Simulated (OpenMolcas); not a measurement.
**Run report: AlH2ClO, single-point calculation**

System: AlH2ClO, SMILES [OH][AlH][Cl].
Method: SOS-MP2/ANO-R1, RHF, DKH2 (OpenMolcas 26.06).

The run did not end well. The geometry comes from this level: PBE0-D4/def2-TZVP.

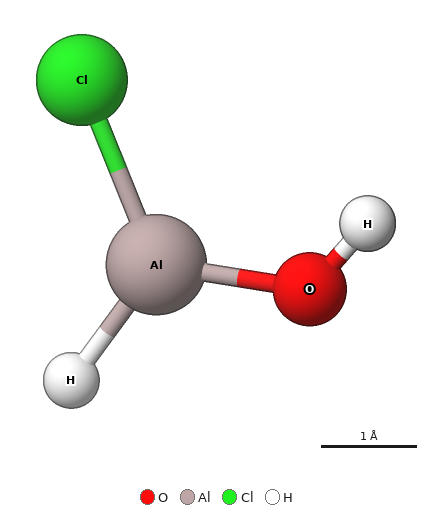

The structure as given in the input (ball-and-stick view, seen at a tilt). Sticks mark near contacts.

What the run reported:

- outcome: not converged
- basis functions: 60
- hardware: 1 thread of Arm Neoverse V2, 24 GiB of memory available, shared host
- wall time: 11 s
- peak memory: 0.24 GiB

Diagnosis:

Some settings of this run were drawn to be unusual or wrong (iter set to 3 (from default)). The run did not converge. Its last values are not results.

The input:
```
* AlClH2O SOS-MP2
&gateway
coord
5
angstrom
O       -1.110100       0.370900      -0.514400
Al       0.431000       0.184900       0.137500
Cl       1.114900      -1.725400       0.662800
H       -1.719500      -0.349100      -0.669500
H        1.333500       1.445000       0.342200
basis
ANO-R1
group
NoSym
&seward
high
relativistic
R02O02
expert
&scf
iterations
3
prorbitals
1 1
&mbpt2
sosmp2
frozen
11
```

Launch command:
```bash
export MOLCAS_MEM=1860
pymolcas test.input > test.log
```

Log:
```
--- Start Module: gateway ---

                                              &GATEWAY

                       available to each process: 1.9 GB of memory, 1 thread

++    Symmetry information:
      ---------------------

                    Character Table for C1

                             E
                    a        1  x, y, xy, Rz, z, xz, Ry, yz, Rx, I
--

++    Basis set information:
      ----------------------

      Basis set label: O.ANO-R...3S2P1D.

      Electronic valence basis set:
      ------------------
      Associated Effective Charge   8.000000 au
      Associated Actual Charge      8.000000 au
      Nuclear Model: Finite nucleus - Gaussian distribution
        Gaussian exponent, Xi/bohr**(-2):  5.86314E+08

      Shell  nPrim  nBasis  Cartesian Spherical Contaminant
         s      13       3        X
         p       8       2        X
         d       4       1                 X

      Basis set label: AL.ANO-R...4S3P1D.

      Electronic valence basis set:
      ------------------
      Associated Effective Charge  13.000000 au
      Associated Actual Charge     13.000000 au
      Nuclear Model: Finite nucleus - Gaussian distribution
        Gaussian exponent, Xi/bohr**(-2):  4.43360E+08

      Shell  nPrim  nBasis  Cartesian Spherical Contaminant
         s      16       4        X
         p      11       3        X
         d       7       1                 X

      Basis set label: CL.ANO-R...4S3P1D.

      Electronic valence basis set:
      ------------------
      Associated Effective Charge  17.000000 au
      Associated Actual Charge     17.000000 au
      Nuclear Model: Finite nucleus - Gaussian distribution
        Gaussian exponent, Xi/bohr**(-2):  3.84638E+08

      Shell  nPrim  nBasis  Cartesian Spherical Contaminant
         s      17       4        X
         p      11       3        X
         d       7       1                 X

      Basis set label: H.ANO-R...2S1P.

      Electronic valence basis set:
      ------------------
      Associated Effective Charge   1.000000 au
      Associated Actual Charge      1.000000 au
      Nuclear Model: Finite nucleus - Gaussian distribution
        Gaussian exponent, Xi/bohr**(-2):  2.12482E+09

      Shell  nPrim  nBasis  Cartesian Spherical Contaminant
         s       7       2        X
         p       4       1        X
--

++    Molecular structure info:
      -------------------------

                    ************************************************
                    **** Cartesian Coordinates / bohr, angstrom ****
                    ************************************************

     Center  Label                x              y              z                     x              y              z
        1      O1              -2.097785       0.700899      -0.972075             -1.110100       0.370900      -0.514400
        2      AL2              0.814472       0.349410       0.259837              0.431000       0.184900       0.137500
        3      CL3              2.106856      -3.260533       1.252510              1.114900      -1.725400       0.662800
        4      H4              -3.249384      -0.659703      -1.265172             -1.719500      -0.349100      -0.669500
        5      H5               2.519950       2.730654       0.646664              1.333500       1.445000       0.342200

                    ***************************************
                    *    InterNuclear Distances / bohr    *
                    ***************************************

               1 O1            2 AL2           3 CL3           4 H4            5 H5
    1 O1       0.000000
    2 AL2      3.181571        0.000000
    3 CL3      6.190374        3.960726        0.000000
    4 H4       1.806468        4.456331        6.464700        0.000000
    5 H5       5.297518        2.954422        6.035895        6.959515        0.000000

                    *******************************************
                    *    InterNuclear Distances / angstrom    *
                    *******************************************

               1 O1            2 AL2           3 CL3           4 H4            5 H5
    1 O1       0.000000
    2 AL2      1.683615        0.000000
    3 CL3      3.275805        2.095926        0.000000
    4 H4       0.955942        2.358189        3.420972        0.000000
    5 H5       2.803326        1.563413        3.194058        3.682817        0.000000
--

            Nuclear Potential Energy            129.30159074 au

--- Stop Module: gateway /rc=_RC_ALL_IS_WELL_ ---

--- Start Module: seward ---

                                              &SEWARD

                       available to each process: 1.9 GB of memory, 1 thread

 ###############################################################################
 ###    WARNING:  EXPERT option is ON!                                       ###
 ###############################################################################
               SEWARD will generate:
                  Multipole Moment integrals up to order  2
                  Kinetic Energy integrals
                  Nuclear Attraction integrals (finite nuclei - Gaussian type)
                  One-Electron Hamiltonian integrals
                  Velocity integrals
                  Relativistic Douglas-Kroll-Hess integrals:
                    - Parametrization         : OPT
                    - DKH order of Hamiltonian: 2
                    - DKH order of Properties : 2
                         - multipole moment operators
                         - electric potential operators
                         - contact operators
                  Orbital angular momentum around (  0.7674  -1.1417   0.4332 )
                  Velocity quadrupole around (  0.7674  -1.1417   0.4332 )
                  Atomic mean-field integrals
                  Cholesky decomposed two-electron repulsion integrals
                   - CD Threshold:   1.00E-08

                   Integrals are discarded if absolute value <: 1.00E-40
                   Integral cutoff threshold is set to       <: 1.00E-40

            Nuclear Potential Energy            129.30159074 au

      Basis set specifications :
      Symmetry species         a
      Basis functions           60

--- Stop Module: seward /rc=_RC_ALL_IS_WELL_ ---
--- Module seward spent 9 seconds ---

--- Start Module: scf ---

                                                &SCF

                       available to each process: 1.9 GB of memory, 1 thread

++    Input section:
      --------------

      Header of the integral files:

      Cartesian coordinates in angstrom:
      -----------------------------------------------------
      No.  Label        X            Y            Z
      -----------------------------------------------------
       1   O1        -1.11010000   0.37090000  -0.51440000
       2   AL2        0.43100000   0.18490000   0.13750000
       3   CL3        1.11490000  -1.72540000   0.66280000
       4   H4        -1.71950000  -0.34910000  -0.66950000
       5   H5         1.33350000   1.44500000   0.34220000
      -----------------------------------------------------
      Nuclear repulsion energy =  129.30159074
--

++    Orbital specifications:
      -----------------------

      Symmetry species               1
                                     a
      Frozen orbitals                0
      Occupied orbitals             20
      Secondary orbitals            40
      Deleted orbitals               0
      Total number of orbitals      60
      Number of basis functions     60
--

      Molecular charge                           0.000

++    Optimization specifications:
      ----------------------------

      SCF Algorithm: LK-Cholesky
      LK screening threshold:                     4.50E-02
      Local-Exchange (LK) algorithm.
       - the density matrix is decomposed
      The actual AO density is used
      Number of density matrices in core                 3
      Maximum number of NDDO SCF iterations              3
      Maximum number of HF SCF iterations                3
      Threshold for SCF energy change             1.00E-09
      Threshold for density matrix                1.00E-04
      Threshold for Fock matrix                   1.50E-04
      Threshold for linear dependence             1.00E-09
      Threshold at which DIIS is turned on        1.50E-01
      Maximum depth in the DIIS procedure                5
      Maximum depth in the BFGS Hessian update          30
      Threshold at which QNR/C2DIIS is turned on  7.50E-02
      Threshold for Norm(delta) (QNR/C2DIIS)      1.00E-03
      All orbitals punched on: SCFORB
--

      Input vectors read from INPORB
      Orbital file label: *Guess orbitals

++ Convergence information
                                   SCF        iterations: Energy and convergence statistics

Iter     Tot. SCF        One-elec.       Two-elec.     Energy      Max Dij or  Max Fij      DNorm      TNorm      AccCon     Time
         Energy          Energy          Energy        Change      Delta Norm                                                in Sec.
   1  -779.250817184 -1335.921687828   427.369279905   0.00E+00    1.27E-01*   1.45E-01*    8.78E+00   1.38E+02   None         0.
   2  -779.450782030 -1337.204454838   428.452082069  -2.00E-01*   8.44E-02*   4.30E-02*    8.79E+00   1.38E+02   EDIIS        0.
   3  -779.466554107 -1337.939981760   429.171836914  -1.58E-02*   1.75E-02*   2.26E-02*    8.78E+00   1.38E+02   c2DIIS       0.

       No convergence after   2 Iterations

--

 *****************************************************************************************************************************
 *                                             SCF/KS-DFT Program, Final results                                             *
 *                                                       Final Results                                                       *
 *****************************************************************************************************************************

::    Total SCF energy                               -779.4665541072
      One-electron energy                           -1337.9399817604
      Two-electron energy                             429.1718369143
      Nuclear repulsion energy                        129.3015907389
      Kinetic energy (interpolated)                   791.3897013496
      Virial theorem                                    0.9849339115
      Total spin, S(S+1)                                0.0000000000
      Total spin, S                                     0.0000000000
      Max non-diagonal density matrix element           0.0174569005
      Max non-diagonal Fock matrix element              0.0226261943

      All orbitals with orbital energies smaller than  E(LUMO)+0.5 are printed

++    Molecular orbitals:
      -------------------

      Title: SCF orbitals

      Molecular orbitals for symmetry species 1: a

          Orbital            1         2         3         4         5         6         7         8         9        10
          Energy         -105.1865  -58.6619  -20.5366  -10.6075   -8.0090   -8.0062   -8.0061   -4.9822   -3.2769   -3.2769
          Occ. No.          2.0000    2.0000    2.0000    2.0000    2.0000    2.0000    2.0000    2.0000    2.0000    2.0000

          Orbital           11        12        13        14        15        16        17        18        19        20
          Energy           -3.2757   -1.3101   -1.0883   -0.6925   -0.5751   -0.5247   -0.5069   -0.4804   -0.4668   -0.4550
          Occ. No.          2.0000    2.0000    2.0000    2.0000    2.0000    2.0000    2.0000    2.0000    2.0000    2.0000

          Orbital           21        22        23        24        25        26        27        28
          Energy            0.0468    0.0723    0.1339    0.1724    0.2215    0.2636    0.3282    0.4463
          Occ. No.          0.0000    0.0000    0.0000    0.0000    0.0000    0.0000    0.0000    0.0000

--

++    Molecular charges:
      ------------------

      Mulliken charges per centre and basis function type
      ---------------------------------------------------

                O1      AL2     CL3     H4      H5
      1s       2.0002  2.0000  2.0000  0.4325  1.0835
      2s       1.6518  2.0005  2.0001  0.2352  0.0874
      2px      1.5538  1.9992  2.0000  0.0330  0.0054
      2pz      1.7867  1.9998  2.0000  0.0302 -0.0003
      2py      1.6293  1.9993  2.0000  0.0538  0.0113
      3s      -0.0012  0.7513  1.9050  0.0000  0.0000
      3px      0.0190  0.3544  1.8881  0.0000  0.0000
      3pz      0.0460  0.1846  1.8875  0.0000  0.0000
      3py      0.0353  0.5244  1.6924  0.0000  0.0000
      4s       0.0000 -0.0176  0.0001  0.0000  0.0000
      3d2+     0.0024  0.0162  0.0075  0.0000  0.0000
      3d1+     0.0010  0.0103  0.0010  0.0000  0.0000
      3d0      0.0025  0.0084  0.0032  0.0000  0.0000
      3d1-     0.0013  0.0083  0.0060  0.0000  0.0000
      3d2-     0.0056  0.0218  0.0068  0.0000  0.0000
      4px      0.0000  0.0128  0.0060  0.0000  0.0000
      4pz      0.0000  0.0015  0.0116  0.0000  0.0000
      4py      0.0000  0.0086 -0.0049  0.0000  0.0000
      Total    8.7336 11.8839 17.4105  0.7848  1.1873

      N-E     -0.7336  1.1161 -0.4105  0.2152 -0.1873

      Total electronic charge=   40.000000

      Total            charge=   -0.000000
--

++    Static properties:
      ------------------

      LoProp Charges per center

                   O1       AL2      CL3      H4       H5
      Nuclear      8.0000  13.0000  17.0000   1.0000   1.0000
      Electronic  -8.8095 -12.0940 -17.3205  -0.5816  -1.1944

      Total       -0.8095   0.9060  -0.3205   0.4184  -0.1944
--

++    Natural Bond Order analysis
      ---------------------------
      Based on LoProp computed density
      -------------------------------------------------------------------------------------
      Atom A       Atom B       Bond Order
        AL2          H5             0.776
      -------------------------------------------------------------------------------------
      NBO located      1.552 electrons involved in    1 bonds.
      NBO located      0.999 non-bonded electrons on atom O1
      NBO located      0.908 non-bonded electrons on atom O1
      NBO located      0.959 non-bonded electrons on atom AL2
      NBO located      1.000 non-bonded electrons on atom AL2
      NBO located      0.996 non-bonded electrons on atom AL2
      NBO located      0.997 non-bonded electrons on atom AL2
      NBO located      0.999 non-bonded electrons on atom AL2
      NBO located      0.999 non-bonded electrons on atom CL3
      NBO located      1.000 non-bonded electrons on atom CL3
      NBO located      1.000 non-bonded electrons on atom CL3
      NBO located      1.000 non-bonded electrons on atom CL3
      NBO located      1.000 non-bonded electrons on atom CL3
      The remaining    7.828 electrons are to be considered as diffuse
--

++    Molecular properties:
      ---------------------

      Charge (e):
                      =   -0.0000
      Dipole Moment (debye):
      Origin of the operator (angstrom)=    0.4061   -0.6042    0.2292
                   X= -5.1002E-01               Y=  8.3617E-02               Z= -2.1774E-01           Total=  5.6083E-01
      Quadrupole Moment (debye*angstrom):
      Origin of the operator (angstrom)=    0.4061   -0.6042    0.2292
                  XX= -3.2728E+01              XY=  3.7917E+00              XZ= -1.8934E+00              YY= -3.6808E+01
                  YZ=  2.5172E+00              ZZ= -3.0381E+01
      In traceless form (debye*angstrom)
                  XX=  8.6613E-01              XY=  5.6876E+00              XZ= -2.8401E+00              YY= -5.2530E+00
                  YZ=  3.7758E+00              ZZ=  4.3869E+00
--

--- Stop Module: scf /rc=_RC_NOT_CONVERGED_ ---

.#######################.
.# Convergence problem #.
.#######################.

    Timing: Wall=10.15 User=9.34 System=0.80
```
